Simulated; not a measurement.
# AlH5OSn: molecular dynamics, part 2 of 2

Aim: follow the molecule's vibrations and see whether its bonds hold. The start is relaxed first. Runs: 150 steps of 0.5 fs under a Langevin thermostat at 200 K; 150 steps of 1 fs under a Nosé-Hoover thermostat at 200 K. SMILES of the start: [OH][SnH2][AlH2].

RKS B3LYP/def2-SVP. The steps go on from the part before.

## (9) What the atoms did

One step in 6; energies are changes from step 0:

```csv
time (fs),T (K),potential energy change (meV/atom),conserved energy change (meV/atom)
0.0,200,0.0,0.00
6.0,217,-1.5,0.15
12.0,260,-5.9,-0.10
18.0,235,-3.5,0.04
24.0,229,-2.8,0.17
30.0,225,-2.9,-0.22
36.0,173,2.6,0.35
42.0,280,-8.2,0.02
48.0,255,-6.0,-0.06
54.0,134,6.0,0.38
60.0,249,-5.9,-0.19
66.0,244,-5.3,0.13
72.0,182,0.4,0.02
78.0,181,0.2,0.00
84.0,205,-2.2,0.11
90.0,189,-1.0,-0.06
96.0,154,2.6,0.33
102.0,191,-1.6,-0.08
108.0,176,-0.1,0.12
114.0,225,-5.0,0.23
120.0,222,-5.5,-0.22
126.0,124,4.2,0.27
132.0,178,-1.5,-0.03
138.0,231,-7.0,-0.05
144.0,126,3.1,0.17
150.0,99,5.3,-0.03
```

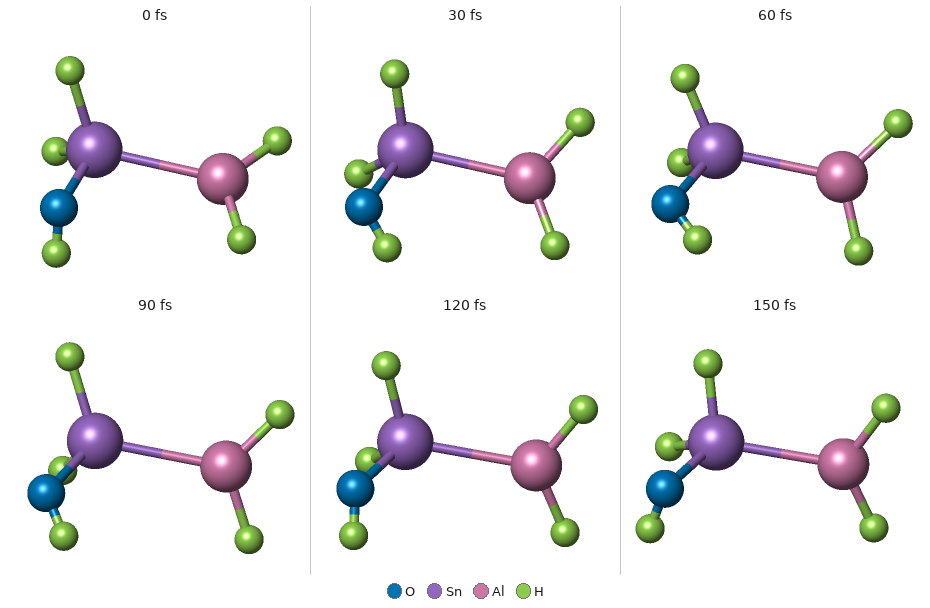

The system at six times, viewed from a chosen angle. Sticks join atoms within a bonding distance in each frame.

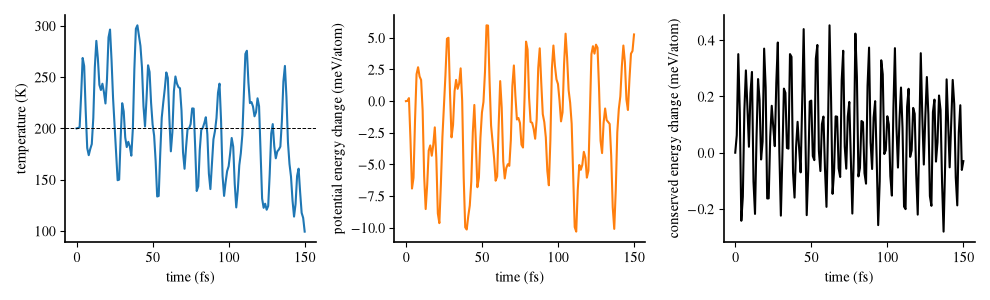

Time series of the run, each on its own scale. The dashed line is the set temperature.

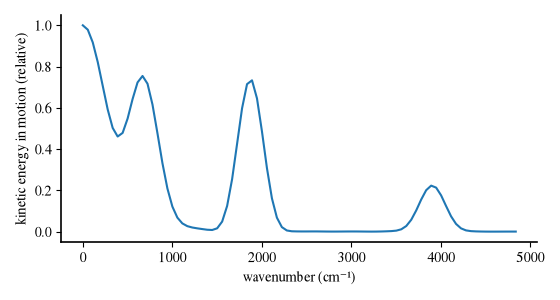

Power spectrum of the mass-weighted velocities; a run of 150 fs resolves no finer than about 440 cm⁻¹.

Maxima of the velocity power spectrum (cm⁻¹, relative height; resolution about 440 cm⁻¹): 670 (75), 1890 (73).

## (10) Snapshots as a file

Positions (Å) and forces (eV/Å):

```xyz
8
time_fs=19.0 T=224 dE=-0.0166
O    -2.030    0.414   -0.392    0.334    1.542    0.780
Sn   -0.072    0.964   -0.266   -0.795    0.626    0.801
Al    1.100   -1.151    0.821   -0.227   -0.358    0.246
H    -2.114   -0.427   -0.798   -0.163   -1.466   -0.707
H     0.283    1.559   -1.810    0.275    0.177   -0.460
H    -0.207    2.405    0.834    0.134   -0.824   -0.578
H     0.340   -2.582    0.892    0.216    0.381   -0.138
H     2.434   -0.916    1.619    0.226   -0.079    0.055
8
time_fs=38.0 T=258 dE=-0.0483
O    -2.040    0.468   -0.413    0.127    0.743    0.153
Sn   -0.076    0.953   -0.264   -0.446    0.356    0.910
Al    1.105   -1.119    0.820    0.064   -0.714   -0.102
H    -2.132   -0.474   -0.542   -0.089   -0.630   -0.103
H     0.384    1.356   -1.834    0.203    0.335   -0.480
H    -0.037    2.312    0.898   -0.090   -0.419   -0.651
H     0.589   -2.618    0.491    0.077    0.339    0.107
H     2.346   -0.915    1.764    0.155   -0.011    0.167
8
time_fs=56.0 T=210 dE=-0.0154
O    -2.041    0.530   -0.424   -0.357   -0.462   -0.116
Sn   -0.086    0.944   -0.264    0.117    1.042    0.916
Al    1.146   -1.129    0.831   -0.074   -0.435   -0.197
H    -2.233   -0.426   -0.369    0.146    0.454   -0.091
H     0.613    1.452   -1.719    0.052   -0.090   -0.735
H    -0.108    2.546    0.539   -0.063   -0.747   -0.079
H     0.763   -2.562    0.203    0.056    0.208    0.158
H     2.222   -1.030    1.972    0.122    0.029    0.144
8
time_fs=75.0 T=204 dE=-0.0138
O    -2.079    0.587   -0.451   -0.298   -1.613    0.171
Sn   -0.090    0.949   -0.262   -0.529   -0.177    0.607
Al    1.202   -1.163    0.846   -0.289    0.095   -0.003
H    -2.294   -0.390   -0.440    0.347    1.490   -0.062
H     0.381    1.010   -1.885    0.321    0.327   -0.541
H    -0.249    2.468    0.568    0.281   -0.150   -0.223
H     0.953   -2.552    0.107    0.068    0.023    0.028
H     2.057   -1.099    2.175    0.099    0.005    0.023
8
time_fs=94.0 T=244 dE=-0.0532
O    -2.100    0.624   -0.447    0.149   -0.086    0.130
Sn   -0.101    0.947   -0.265    0.075   -0.756    0.026
Al    1.234   -1.187    0.865   -0.128    0.394    0.045
H    -2.286   -0.303   -0.677    0.104    0.286    0.069
H     0.444    1.174   -1.867    0.142   -0.020   -0.433
H     0.147    2.480    0.422   -0.239    0.280    0.324
H     1.281   -2.546    0.070   -0.045   -0.152   -0.105
H     2.014   -1.098    2.252   -0.058    0.054   -0.055
8
time_fs=112.0 T=276 dE=-0.0824
O    -2.085    0.679   -0.414   -0.115    0.313    0.153
Sn   -0.105    0.935   -0.271    0.443   -0.387    0.622
Al    1.245   -1.182    0.872   -0.129    0.660    0.060
H    -2.270   -0.139   -0.872   -0.275   -0.506   -0.296
H     0.535    1.287   -1.804    0.104    0.086   -0.559
H    -0.079    2.396    0.604    0.032    0.215    0.202
H     1.462   -2.495    0.045    0.005   -0.282   -0.085
H     1.917   -0.974    2.307   -0.065   -0.099   -0.097
8
time_fs=131.0 T=171 dE=-0.0046
O    -2.108    0.698   -0.398    0.593    0.785    1.133
Sn   -0.097    0.922   -0.272   -0.485   -0.848   -0.141
Al    1.242   -1.138    0.860   -0.102    0.205    0.372
H    -2.460    0.147   -1.073   -0.355   -0.948   -1.109
H     0.408    1.389   -1.830    0.188    0.192   -0.310
H    -0.207    2.164    0.822    0.163    0.858    0.509
H     1.508   -2.501    0.146    0.056   -0.305   -0.246
H     1.748   -0.998    2.378   -0.058    0.061   -0.207
8
time_fs=150.0 T=99 dE=0.0421
O    -2.120    0.691   -0.385    0.386   -0.202   -0.400
Sn   -0.096    0.910   -0.269   -0.176   -0.363   -0.437
Al    1.228   -1.107    0.848   -0.140    0.061    0.315
H    -2.268    0.313   -1.273   -0.200    0.125    0.371
H     0.389    1.625   -1.751    0.062   -0.178   -0.406
H     0.177    2.215    0.710   -0.088    0.937    0.875
H     1.538   -2.439    0.089    0.136   -0.286   -0.093
H     1.621   -0.874    2.385    0.020   -0.094   -0.226
```

On run 2: Against a set 200 K the second half averages 181 K with a spread of 41 K. The conserved energy strays from its start by at most 0.45 meV/atom, 2.3 % of the mean kinetic energy, fair for a step of 1 fs. The bonds all hold.

## (11) Summary of results

This closing draws on all 2 parts.

| quantity | value |
| --- | --- |
| relaxation of the start | 14 moves, 0.254 eV lower |
| run 1: length | 150 steps of 0.5 fs |
| run 1: temperature, first and last step | 175 and 192 K |
| run 1: temperature, second half | mean 152 K, from 99 to 225 K |
| run 1: potential energy, second half | +17 meV/atom from this run's first step |
| run 1: bonds formed or broken | 0 |
| run 2: length | 150 steps of 1 fs |
| run 2: temperature, first and last step | 200 and 99 K |
| run 2: temperature, second half | mean 181 K, from 99 to 276 K |
| run 2: potential energy, second half | -1 meV/atom from this run's first step |
| run 2: largest change of the conserved energy | 0.45 meV/atom |
| run 2: bonds formed or broken | 0 |

Mean temperatures of the second halves: 152 K, 181 K. No bond formed or broke in any run. Averages from a run of 150 fs with 8 atoms are rough. The nuclei move classically, without zero-point motion, which matters most for hydrogen.

Wall-clock times with 8 atoms in the input: B3LYP/def2-SVP relaxation, 50 s; B3LYP/def2-SVP dynamics (2 runs), 7 to 7.2 min each. They ran on one thread of Arm Neoverse V1. Launch command: `dft run input.yaml --threads 1 --pin off --max-ram 2048MiB --backend cpu --events-out ev --progress --plain --runs-dir out`. Each time covers all that its run computed. The hosts were shared, and the program was a development build.
